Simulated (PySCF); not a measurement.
**Run report: MoCl3, frequency calculation**

The run: frequency calculation of MoCl3, multiplicity 2. Method and program: UKS-based PBE0, Mo def2-TZVP with ECP28, Cl def2-TZVP; non-relativistic Hamiltonian with a scalar-relativistic core potential; density fitting (PySCF 2.14.0).

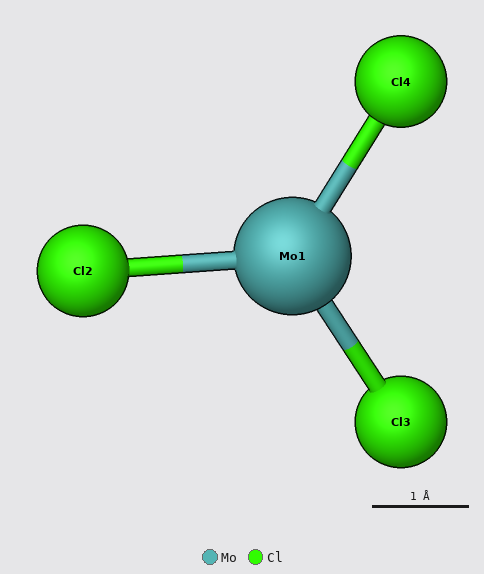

*The input geometry (ball-and-stick view, seen at a tilt; atoms are numbered from 1 in the order of the input). Sticks mark near contacts.*

Summary:

- outcome: converged
- total energy: −1448.499233 hartree
- ⟨S²⟩: 1.728
- zero-point energy: 0.003518 hartree
- dipole moment: 0.21 D
- wavenumbers, lowest and highest: 74 and 452 cm⁻¹
- hardware: 4 threads of Arm Neoverse V2, 24 GiB of memory available, shared host
- wall time: 3.7 min (CPU time 12 min)
- peak memory: 1.7 GiB

Remarks:

Checks after the run noted: spin contamination. ⟨S²⟩ is 1.73 against 0.75 for a pure state: the solution is spin-contaminated.

The input:
```python
from pyscf import gto, scf, dft
mol = gto.M(atom='''
Mo     0.008761    -0.000000    -0.031908
Cl     2.233037    -0.000000     0.029441
Cl    -1.128783     1.914534     0.029947
Cl    -1.128783    -1.914534     0.029949''',
    basis={'Mo': 'def2-TZVP', 'Cl': 'def2-TZVP'},
    ecp={'Mo': 'def2-TZVP'},
    charge=0, spin=1)
mf = dft.UKS(mol, xc='PBE0')
mf.grids.atom_grid = (75, 302)
aux = {'Mo': 'def2-universal-JKFIT', 'Cl': 'def2-universal-JKFIT'}
mf = mf.density_fit(auxbasis=aux)
mf.conv_tol = 1e-09
mf.diis_space = 10
mf.max_cycle = 60
mf.verbose = 4
mf.kernel()
```

The script is an equivalent of the set-up of the self-consistent field. The run itself was carried out by a driver, which started from the orbitals of the step before it where there was one and computed the further properties.

Launch command:
```bash
OMP_NUM_THREADS=4 python axn.py task.json out
```

What the program printed:
```
init E= -1448.49923304889
  alpha nocc = 33  HOMO = -0.256125021664391  LUMO = -0.106570917475555
  beta  nocc = 32  HOMO = -0.253651313394471  LUMO = -0.110286321041805
  HOMO = -0.253651313394  LUMO = -0.110286321042  gap/eV = 3.90116
cycle= 1 E= -1448.49923304887  delta_E= 1.55e-11  |g|= 6.82e-06  |ddm|= 6.77e-06
  alpha nocc = 33  HOMO = -0.256127863465431  LUMO = -0.106574138220568
  beta  nocc = 32  HOMO = -0.253654411190837  LUMO = -0.110289464884026
  HOMO = -0.253654411191  LUMO = -0.110289464884  gap/eV = 3.90116
Extra cycle  E= -1448.49923304875  delta_E= 1.26e-10  |g|= 1.7e-05  |ddm|= 1.64e-05
converged SCF energy = -1448.49923304875  <S^2> = 1.7276447  2S+1 = 2.8125751
```

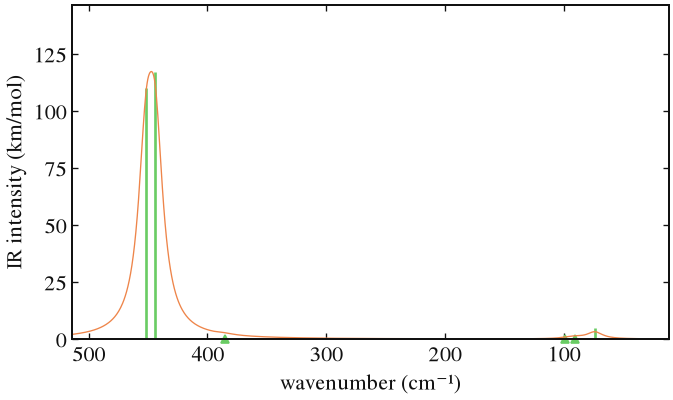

*Harmonic infrared spectrum, unscaled: sticks (degenerate modes added up, dark ones marked on the axis) with a Lorentzian envelope of 16 cm⁻¹ full width, scaled to the tallest stick.*

6 modes from 74 to 452 cm⁻¹, none imaginary. The strongest line is at 444 cm⁻¹ (117 km/mol). All modes, in cm⁻¹ (km/mol): 74 (4.8), 91 (1.2), 99 (0.3), 385 (0.7), 444 (117), 452 (110).

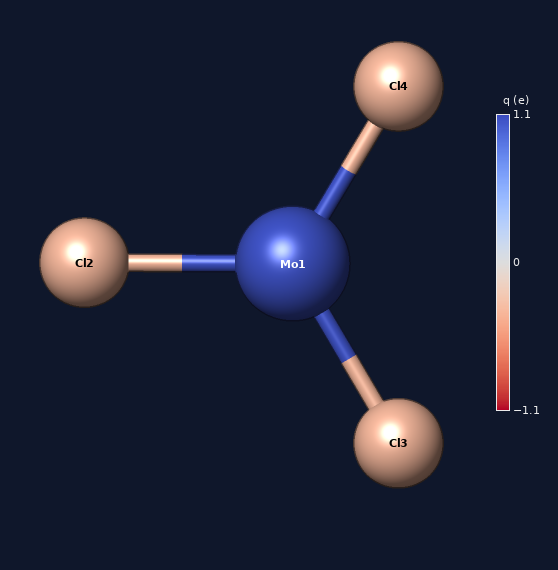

*Mulliken charges, as the colour of each atom (ball-and-stick view, seen on its broad side; atoms are numbered from 1 in the order of the input).*

By element: Mo +1.06 and Cl −0.35 e.
